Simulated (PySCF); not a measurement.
Run report: C₂H₃BO₂, NMR shielding calculation

- system: C₂H₃BO₂
- method: GIAO PBE0/def2-TZVPP NMR shielding, non-relativistic, gas phase (PySCF 2.14.0)

The geometry comes from this level: GFN2-xTB. Figures and captions count atoms from 1; the log counts them from 0 in places.

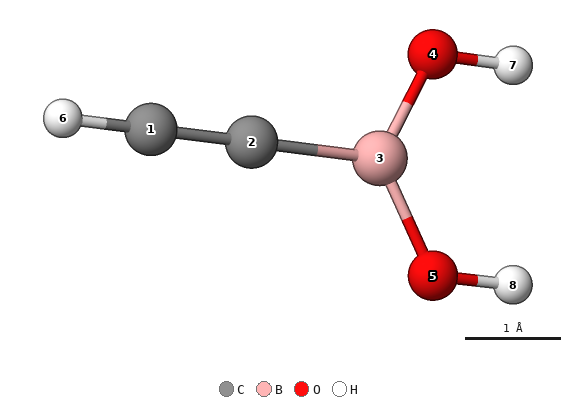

Figure 1. The input geometry (ball-and-stick view, seen at a tilt; atoms are numbered from 1 in the order of the input). Bond lengths as drawn: B–C 1.53 Å, B–O 1.36 Å, C–C 1.20 Å, C–H 1.05 Å and H–O 0.96 Å.

Key numbers

| quantity | value |
| --- | --- |
| outcome | converged |
| total energy | −253.175546 hartree |
| HOMO | −8.10 eV |
| LUMO | −0.33 eV |
| dipole moment | 2.38 D |
| isotropic shielding, C | 96.2 to 101.9 ppm |
| isotropic shielding, B | 85.5 ppm |
| isotropic shielding, O | 211.5 ppm |
| isotropic shielding, H | 28.6 to 30.1 ppm |
| hardware | 1 CPU thread, shared host |
| wall time | 10 s |
| peak memory | 0.73 GiB |

Settings chosen away from the usual ones: PBE0/def2-TZVPP.

The input
```
{"job": {"kind": "nmr", "xc": "PBE0", "basis": "def2-TZVPP", "pop": true}, "charge": 0, "multiplicity": 1}
C      2.274754     0.197279    -0.039091
C      1.078174     0.093889    -0.019659
B     -0.447479    -0.037280     0.003905
O     -1.004900    -0.756250     1.009445
O     -1.150693     0.572563    -0.982235
H      3.322224     0.286607    -0.055555
H     -1.959598    -0.827935     1.018344
H     -2.103424     0.480540    -0.959719
```

The first line tells a small driver script what to run in PySCF; the rest is the geometry in Å.

Launched with:
```bash
OMP_NUM_THREADS=1 python <driver script> task.json out
```

The program's output
```
coarse grid: 7296 points
cycle   1  E = -253.0300680224  dE =  7.421e-01  |g| = 9.050e-01  |ddm| = 3.308e+00
cycle   2  E = -252.8942327526  dE =  1.358e-01  |g| = 1.260e+00  |ddm| = 1.472e+00
cycle   3  E = -253.1757904119  dE = -2.816e-01  |g| = 1.421e-01  |ddm| = 9.411e-01
cycle   4  E = -253.1792243374  dE = -3.434e-03  |g| = 8.387e-02  |ddm| = 1.218e-01
cycle   5  E = -253.1808485696  dE = -1.624e-03  |g| = 2.200e-02  |ddm| = 5.302e-02
cycle   6  E = -253.1809649615  dE = -1.164e-04  |g| = 2.196e-03  |ddm| = 1.727e-02
cycle   7  E = -253.1809660052  dE = -1.044e-06  |g| = 5.247e-04  |ddm| = 2.172e-03
final grid: 72160 points
cycle   8  E = -253.1755405038  dE = -6.255e-05  |g| = 5.561e-03  |ddm| = 1.173e-01
cycle   9  E = -253.1755372197  dE =  3.284e-06  |g| = 7.039e-03  |ddm| = 9.197e-03
cycle  10  E = -253.1755463402  dE = -9.121e-06  |g| = 7.037e-04  |ddm| = 4.201e-03
cycle  11  E = -253.1755464161  dE = -7.585e-08  |g| = 2.753e-04  |ddm| = 7.102e-04
cycle  12  E = -253.1755464292  dE = -1.307e-08  |g| = 1.530e-04  |ddm| = 2.623e-04
cycle  13  E = -253.1755464348  dE = -5.654e-09  |g| = 2.570e-05  |ddm| = 9.384e-05
cycle  14  E = -253.1755464350  dE = -1.618e-10  |g| = 4.679e-06  |ddm| = 2.139e-05
```

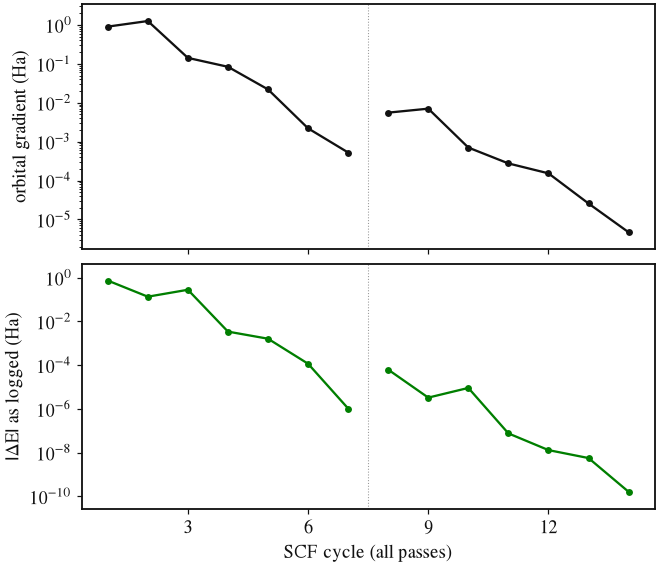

Figure 2. Convergence of the self-consistent field: orbital gradient and size of the energy change against the SCF cycle. The dotted line marks the change from a coarse to the final integration grid. The first 7 cycles use a coarse grid, the final grid takes over at cycle 8, and the field converges after 14 cycles in all.

```
converged SCF energy = -253.1755464350

GIAO shielding tensors (ppm)
atom      isotropic    diamagn.    paramagn.     s11        s22        s33       span
  0 C       96.248     264.348    -168.100     12.867     25.338    250.539    237.671
  1 C      101.928     277.285    -175.357      3.672     12.510    289.601    285.929
  2 B       85.462     197.678    -112.216     71.647     87.001     97.737     26.090
  3 O      211.547     380.032    -168.485    113.865    259.867    260.910    147.045
  4 O      211.530     380.019    -168.489    113.808    259.912    260.870    147.062
  5 H       30.144      29.587       0.557     25.276     25.429     39.729     14.453
  6 H       28.563      30.520      -1.956     23.178     24.485     38.027     14.849
  7 H       28.564      30.515      -1.951     23.178     24.492     38.023     14.844
```

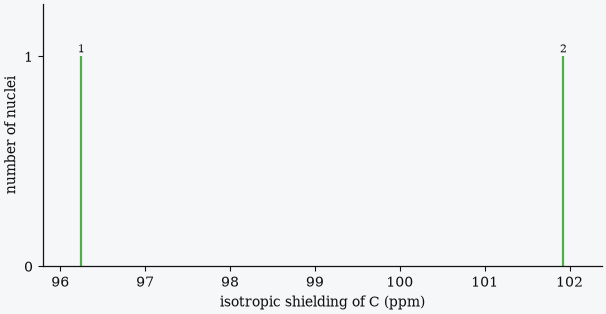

Figure 3. Isotropic shieldings of the carbon nuclei in this fixed geometry, labelled by atom number; shielding grows to the right, so chemical shift grows to the left. The least shielded is C1 (96.2 ppm), the most shielded C2 (101.9 ppm).

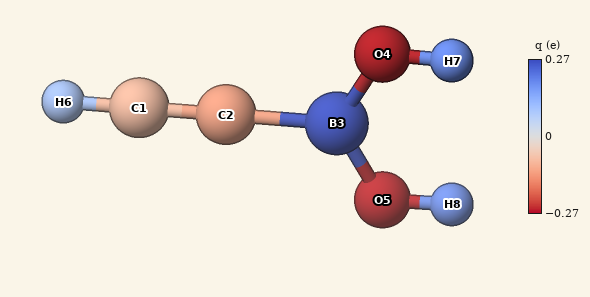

Figure 4. Hirshfeld charges, as the colour of each atom (ball-and-stick view, seen at a tilt; atoms are numbered from 1 in the order of the input). By element: C −0.12 to −0.08, B +0.26, O −0.25 and H +0.10 to +0.18 e.

Hardware: one thread of AMD EPYC 9R14. The machine was shared with other jobs.
